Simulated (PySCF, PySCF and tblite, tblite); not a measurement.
# C7H6N2O: a path driven as rotation about a bond, and NMR exchange

How fast is rotation about a bond in C7H6N2O (`N#CC#CC1(C(N)=O)CC1`), and when do the exchanging lines merge?

Computed with tblite 0.8.0 (tight binding) and PySCF 2.14.0 (DFT, with response routines of our own); each step states its level. Atoms count from 0 throughout.

## Step 1: The starting structure

16 atoms, charge 0, multiplicity 1; geometry from: force field or distance geometry start.

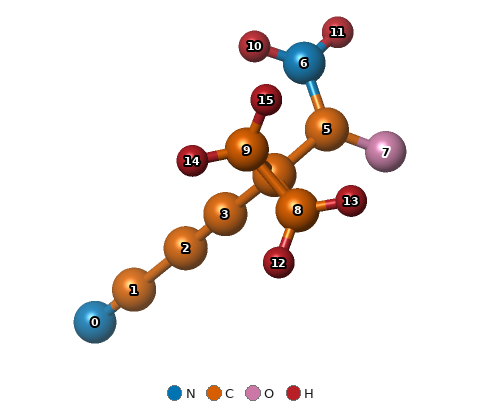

The starting geometry (nitrogen blue, carbon orange, oxygen pink, hydrogen red), atoms numbered.

## Step 2: GFN2-xTB relaxation, start minimum

What the job is given:

```
{"job": {"xc": "GFN2-xTB", "basis": "xTB", "kind": "relax"}, "charge": 0, "multiplicity": 1}
N      4.950600     1.030600    -0.436900
C      3.819000     0.759100    -0.312300
C      2.344800     0.382100    -0.136300
C      1.175500     0.105200    -0.023600
C     -0.218600    -0.247500     0.150000
C     -1.081200     0.773300     0.827600
N     -1.612600     1.736000     0.017700
O     -1.261700     0.755400     2.042400
C     -0.524700    -1.716900     0.389100
C     -0.847700    -1.107800    -0.940300
H     -1.397200     1.798000    -0.963500
H     -2.157100     2.464900     0.459600
H      0.286000    -2.418100     0.459900
H     -1.351200    -1.952600     1.048300
H     -0.239500    -1.397600    -1.789600
H     -1.892200    -0.955200    -1.177300
```

Launch:

```
$ OMP_NUM_THREADS=1 python ens_run.py task.json out
```

This one command runs the whole study; its stages follow in the order run.

Standard output:

```text
step      E/eV     max force
  0    -756.79511    4.400
  1    -756.98140    5.346
  2    -757.23534    2.221
  3    -757.21124    4.312
  4    -757.32564    0.995
  5    -757.34197    1.039
  6    -757.36257    0.302
  7    -757.38360    0.393
  8    -757.39178    0.370
  9    -757.39801    0.223
 10    -757.40126    0.125
 11    -757.40342    0.111
 12    -757.40447    0.097
 13    -757.40531    0.074
 14    -757.40599    0.081
 15    -757.40656    0.078
 16    -757.40711    0.069
 17    -757.40772    0.079
 18    -757.40828    0.069
 19    -757.40867    0.051
 20    -757.40895    0.051
 21    -757.40927    0.064
 22    -757.40972    0.084
 23    -757.41026    0.079
 24    -757.41075    0.063
 25    -757.41113    0.053
 26    -757.41147    0.064
 27    -757.41190    0.082
 28    -757.41248    0.119
 29    -757.41324    0.122
 30    -757.41404    0.080
 31    -757.41470    0.068
 32    -757.41513    0.053
 33    -757.41546    0.053
 34    -757.41591    0.068
 35    -757.41662    0.087
 36    -757.41757    0.087
 37    -757.41844    0.075
 38    -757.41926    0.076
 39    -757.42035    0.086
 40    -757.42167    0.126
 41    -757.42353    0.150
 42    -757.42604    0.144
 43    -757.42874    0.159
 44    -757.43099    0.114
 45    -757.42756    0.574
 46    -757.43317    0.084
 47    -757.43407    0.084
 48    -757.43466    0.473
 49    -757.43839    0.091
 50    -757.44008    0.083
 51    -757.44035    0.701
 52    -757.44624    0.176
 53    -757.44828    0.172
 54    -757.45015    0.789
 55    -757.45609    0.211
 56    -757.45949    0.212
 57    -757.46737    0.649
 58    -757.47199    0.190
 59    -757.47498    0.171
 60    -757.47855    0.379
 61    -757.48143    0.122
 62    -757.48311    0.087
 63    -757.48696    0.226
 64    -757.48812    0.227
 65    -757.48987    0.145
 66    -757.49183    0.247
 67    -757.49299    0.279
 68    -757.49478    0.185
 69    -757.49669    0.158
 70    -757.49750    0.386
 71    -757.49952    0.146
 72    -757.50086    0.099
 73    -757.50265    0.128
 74    -757.50513    0.176
 75    -757.50700    0.155
 76    -757.51036    0.217
 77    -757.51479    0.175
 78    -757.51795    0.613
 79    -757.52295    0.210
 80    -757.52667    0.121
 81    -757.52958    0.195
 82    -757.53152    0.153
 83    -757.53512    0.142
 84    -757.53804    0.131
 85    -757.54025    0.089
 86    -757.54050    0.255
 87    -757.54054    0.275
 88    -757.54261    0.082
 89    -757.54326    0.075
 90    -757.54484    0.150
 91    -757.54580    0.153
 92    -757.54677    0.096
 93    -757.54771    0.072
 94    -757.54861    0.068
 95    -757.54940    0.073
 96    -757.55016    0.087
 97    -757.55112    0.099
 98    -757.55202    0.072
 99    -757.55279    0.071
100    -757.55345    0.067
101    -757.55420    0.077
102    -757.55468    0.052
103    -757.55501    0.043
104    -757.55522    0.045
105    -757.55538    0.029
106    -757.55548    0.037
107    -757.55554    0.018
108    -757.55559    0.015
109    -757.55564    0.021
110    -757.55568    0.028
111    -757.55572    0.033
112    -757.55576    0.030
113    -757.55580    0.025
114    -757.55585    0.019
115    -757.55588    0.016
116    -757.55591    0.013
117    -757.55594    0.015
118    -757.55597    0.018
119    -757.55599    0.019
120    -757.55601    0.018
121    -757.55602    0.015
122    -757.55604    0.015
123    -757.55606    0.019
124    -757.55610    0.017
125    -757.55615    0.021
126    -757.55620    0.023
127    -757.55626    0.021
128    -757.55632    0.019
129    -757.55636    0.015
130    -757.55638    0.017
131    -757.55640    0.027
132    -757.55642    0.020
133    -757.55644    0.021
134    -757.55645    0.012
135    -757.55648    0.011
136    -757.55650    0.019
137    -757.55651    0.010
138    -757.55653    0.008
139    -757.55653    0.007
140    -757.55654    0.008
141    -757.55654    0.008
142    -757.55655    0.004
143    -757.55655    0.003
```

The energy fell by 0.761 eV, and the atoms moved 0.83 Å (root mean square).

## Step 3: Relaxed scan, rotation

What the job is given:

```
{"job": {"xc": "GFN2-xTB", "basis": "xTB", "coordinate": [["t", [4, 5, 6, 10], 0.25], ["t", [4, 5, 6, 11], 0.25], ["t", [7, 5, 6, 10], 0.25], ["t", [7, 5, 6, 11], 0.25]], "kind": "drive"}, "charge": 0, "multiplicity": 1}
N      4.458041     1.346905    -0.846761
C      3.389151     0.965712    -0.660585
C      2.123485     0.523110    -0.437817
C      0.994006     0.132042    -0.238796
C     -0.325800    -0.323333    -0.003022
C     -1.358238     0.698351     0.416749
N     -0.902564     1.965029     0.520241
O     -2.505872     0.388087     0.639129
C     -0.509432    -1.719307     0.575344
C     -0.849116    -1.477186    -0.846721
H      0.055076     2.208207     0.336099
H     -1.547436     2.685960     0.797916
H      0.383531    -2.276281     0.816046
H     -1.321090    -1.827122     1.278833
H     -0.198149    -1.862470    -1.617037
H     -1.893191    -1.418760    -1.114839
```

Standard output:

```text
point  coordinate     E/eV
  0     14.200     -757.51527
  1     28.600     -757.40340
  2     43.400     -757.24299
  3     58.500     -757.07088
  4     74.100     -756.93497
  5     89.900     -756.88159
  6    105.700     -756.93060
  7    121.300     -757.06376
  8    136.400     -757.23478
  9    151.200     -757.39548
 10    165.600     -757.50707
 11    179.900     -757.55026
```

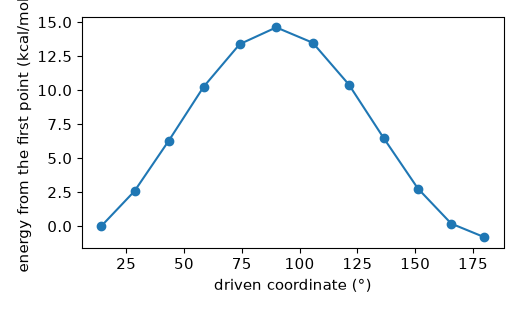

Energy along the scan.

## Step 4: Nudged elastic band, leg 1

Changed since step 3:

```diff
@@ -1,2 +1,2 @@
-{"job": {"xc": "GFN2-xTB", "basis": "xTB", "coordinate": [["t", [4, 5, 6, 10], 0.25], ["t", [4, 5, 6, 11], 0.25], ["t", [7, 5, 6, 10], 0.25], ["t", [7, 5, 6, 11], 0.25]], "kind": "drive"}, "charge": 0, "multiplicity": 1}
+{"job": {"xc": "GFN2-xTB", "basis": "xTB", "kind": "neb"}, "charge": 0, "multiplicity": 1}
 N      4.458041     1.346905    -0.846761
```

Standard output:

```text
image   E - E0 / eV
  0       0.0000
  1       0.1711
  2       0.5429
  3       0.6733
  4       0.2951
  5       0.0264
  6       0.0000
```

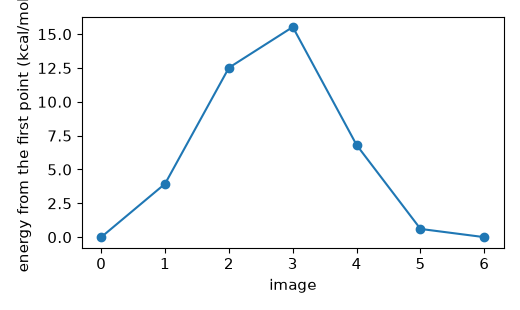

Energy along the band.

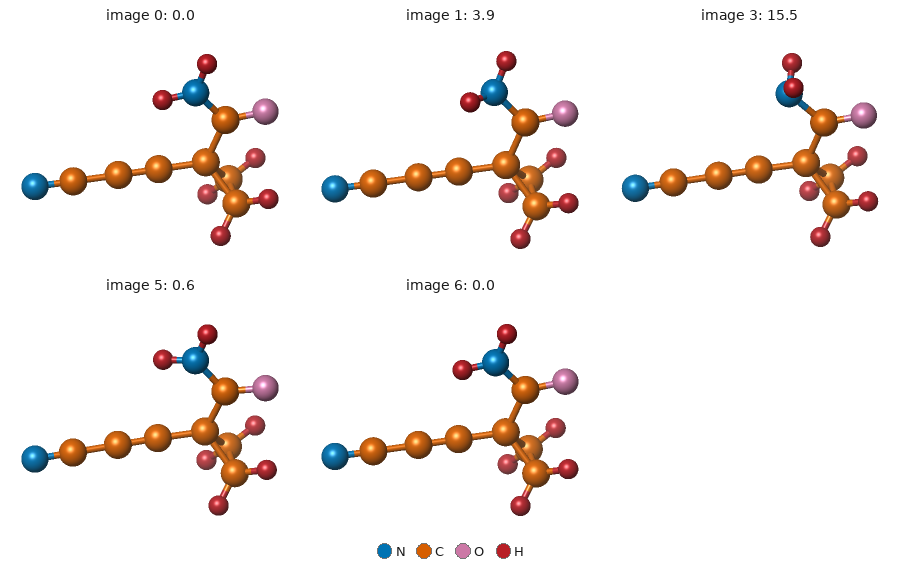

Images along the band, with energies in kcal/mol.

## Step 5: Saddle search, leg 1

What the job is given:

```
{"job": {"xc": "GFN2-xTB", "basis": "xTB", "kind": "saddle"}, "charge": 0, "multiplicity": 1}
N      4.505347     1.278710    -0.799532
C      3.433030     0.911509    -0.604478
C      2.164531     0.475626    -0.384180
C      1.030248     0.102825    -0.190847
C     -0.306083    -0.338334    -0.002817
C     -1.301763     0.731603     0.297258
N     -0.680412     1.993067     0.539707
O     -2.488802     0.540617     0.324058
C     -0.549103    -1.704222     0.634368
C     -0.804521    -1.530600    -0.811763
H     -1.087453     2.695774    -0.072922
H     -0.898976     2.296642     1.485701
H      0.325140    -2.252257     0.952090
H     -1.395484    -1.771913     1.301161
H     -0.115717    -1.959541    -1.523299
H     -1.829980    -1.469507    -1.144504
```

Standard output:

```text
step      E/eV     max force
  0    -756.88320   0.0599
  1    -756.88493   0.1812
  2    -756.88341   0.0465
  3    -756.88480   0.0784
  4    -756.88588   0.1072
  5    -756.88650   0.1182
  6    -756.88686   0.0187
  7    -756.88689   0.0114
  8    -756.88689   0.0010
lowest wavenumbers (cm-1): -467.4 44.9 63.4 95.9 168.9 198.5
```

Point group Cs; 1 imaginary mode, 467i cm⁻¹, carried by H10, H11. Steps downhill from it reached both ends.

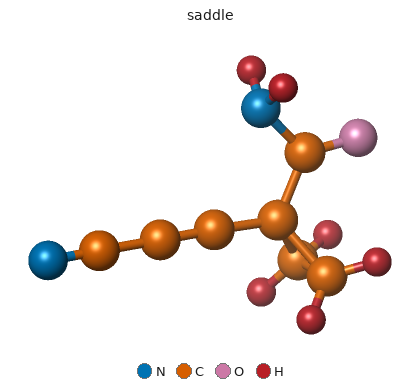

The saddle point.

## Step 6: Saddle search, other pyramid

What the job is given:

```
{"job": {"xc": "GFN2-xTB", "basis": "xTB", "kind": "saddle"}, "charge": 0, "multiplicity": 1}
N      4.551246     1.190476    -0.731629
C      3.461323     0.865827    -0.562529
C      2.175663     0.469461    -0.365155
C      1.029875     0.124793    -0.187921
C     -0.302712    -0.322947     0.010842
C     -1.306080     0.718980     0.373961
N     -0.730912     2.022462     0.460717
O     -2.467321     0.472804     0.568885
C     -0.521310    -1.713131     0.602228
C     -0.809571    -1.491312    -0.830663
H      0.024390     2.012645     1.142341
H     -0.290619     2.256051    -0.426280
H      0.362165    -2.266294     0.882684
H     -1.354229    -1.805801     1.283044
H     -0.131678    -1.886313    -1.572015
H     -1.841927    -1.430486    -1.141145
```

Standard output:

```text
step      E/eV     max force
  0    -756.71339   0.6888
  1    -756.76287   0.1009
  2    -756.76383   0.0621
  3    -756.76392   0.0171
  4    -756.76392   0.0045
  5    -756.76392   0.0042
lowest wavenumbers (cm-1): -452.2 45.5 62.3 93.8 170.4 196.6
```

Point group Cs; 1 imaginary mode, 452i cm⁻¹, carried by H10, H11. Steps downhill from it reached both ends.

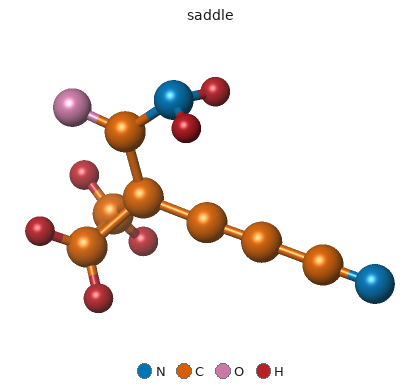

The saddle point.

## Step 7: Shieldings, start: BP86/pcSseg-1

What the job is given:

```
{"job": {"kind": "nmr", "xc": "BP86", "basis": "pcSseg-1", "pop": false}, "charge": 0, "multiplicity": 1}
N      4.458041     1.346905    -0.846761
C      3.389151     0.965712    -0.660585
C      2.123485     0.523110    -0.437817
C      0.994006     0.132042    -0.238796
C     -0.325800    -0.323333    -0.003022
C     -1.358238     0.698351     0.416749
N     -0.902564     1.965029     0.520241
O     -2.505872     0.388087     0.639129
C     -0.509432    -1.719307     0.575344
C     -0.849116    -1.477186    -0.846721
H      0.055076     2.208207     0.336099
H     -1.547436     2.685960     0.797916
H      0.383531    -2.276281     0.816046
H     -1.321090    -1.827122     1.278833
H     -0.198149    -1.862470    -1.617037
H     -1.893191    -1.418760    -1.114839
```

Standard output:

```text
coarse grid: 14536 points
cycle   1  E = -454.6560656545  dE =  1.710e+00  |g| = 1.023e+00  |ddm| = 4.307e+00
cycle   2  E = -451.9200508397  dE =  2.736e+00  |g| = 3.203e+00  |ddm| = 4.416e+00
cycle   3  E = -454.7534885773  dE = -2.833e+00  |g| = 6.551e-01  |ddm| = 4.009e+00
cycle   4  E = -454.8463684663  dE = -9.288e-02  |g| = 3.226e-01  |ddm| = 1.048e+00
cycle   5  E = -454.8415563541  dE =  4.812e-03  |g| = 3.267e-01  |ddm| = 4.989e-01
cycle   6  E = -454.8665055470  dE = -2.495e-02  |g| = 1.043e-01  |ddm| = 3.409e-01
cycle   7  E = -454.8692470524  dE = -2.742e-03  |g| = 2.122e-02  |ddm| = 9.562e-02
cycle   8  E = -454.8693279729  dE = -8.092e-05  |g| = 1.016e-02  |ddm| = 2.429e-02
cycle   9  E = -454.8693458133  dE = -1.784e-05  |g| = 5.691e-03  |ddm| = 1.203e-02
cycle  10  E = -454.8693533086  dE = -7.495e-06  |g| = 8.850e-04  |ddm| = 5.524e-03
final grid: 143880 points
cycle  11  E = -454.9627916247  dE = -5.580e-05  |g| = 8.322e-03  |ddm| = 1.062e-01
cycle  12  E = -454.9627120929  dE =  7.953e-05  |g| = 2.147e-02  |ddm| = 2.535e-02
cycle  13  E = -454.9628021336  dE = -9.004e-05  |g| = 3.662e-03  |ddm| = 2.204e-02
cycle  14  E = -454.9628048843  dE = -2.751e-06  |g| = 9.826e-04  |ddm| = 3.851e-03
cycle  15  E = -454.9628050638  dE = -1.795e-07  |g| = 6.909e-04  |ddm| = 1.359e-03
cycle  16  E = -454.9628051838  dE = -1.201e-07  |g| = 1.248e-04  |ddm| = 6.770e-04
cycle  17  E = -454.9628051877  dE = -3.886e-09  |g| = 3.785e-05  |ddm| = 1.753e-04
cycle  18  E = -454.9628051879  dE = -1.833e-10  |g| = 2.519e-05  |ddm| = 4.606e-05
converged SCF energy = -454.9628051879

GIAO shielding tensors (ppm)
atom      isotropic    diamagn.    paramagn.     s11        s22        s33       span
  0 N      -39.187     343.987    -383.174   -225.712   -202.348    310.498    536.210
  1 C       75.604     267.225    -191.621    -30.427    -30.178    287.419    317.846
  2 C      120.802     245.077    -124.275     50.207     60.521    251.679    201.472
  3 C       92.653     251.039    -158.387    -12.466     -4.948    295.373    307.839
  4 C      164.047     260.774     -96.727    132.742    139.466    219.934     87.192
  5 C       16.895     242.186    -225.292    -65.527     27.875     88.336    153.864
  6 N      142.838     323.418    -180.580     48.892    155.497    224.125    175.233
  7 O      -40.558     400.164    -440.722   -298.249   -166.399    342.974    641.222
  8 C      156.010     249.604     -93.594    120.907    167.087    180.037     59.130
  9 C      156.019     249.759     -93.740    120.957    167.093    180.008     59.052
 10 H       25.461      33.323      -7.862     18.740     27.888     29.755     11.015
 11 H       26.964      29.189      -2.225     22.290     23.226     35.377     13.087
 12 H       30.391      30.217       0.174     25.241     27.841     38.092     12.851
 13 H       30.094      30.244      -0.151     24.687     27.556     38.038     13.351
 14 H       30.386      30.213       0.173     25.239     27.830     38.087     12.848
 15 H       30.099      30.242      -0.143     24.687     27.562     38.047     13.360
```

Run time: 42 s. Hardware: 1 thread of Arm Neoverse V2, shared host; peak memory 0.74 GiB.

This run: HOMO -6.56 eV, LUMO -2.56 eV; dipole 2.21 D.

[end of part 1 of 2]
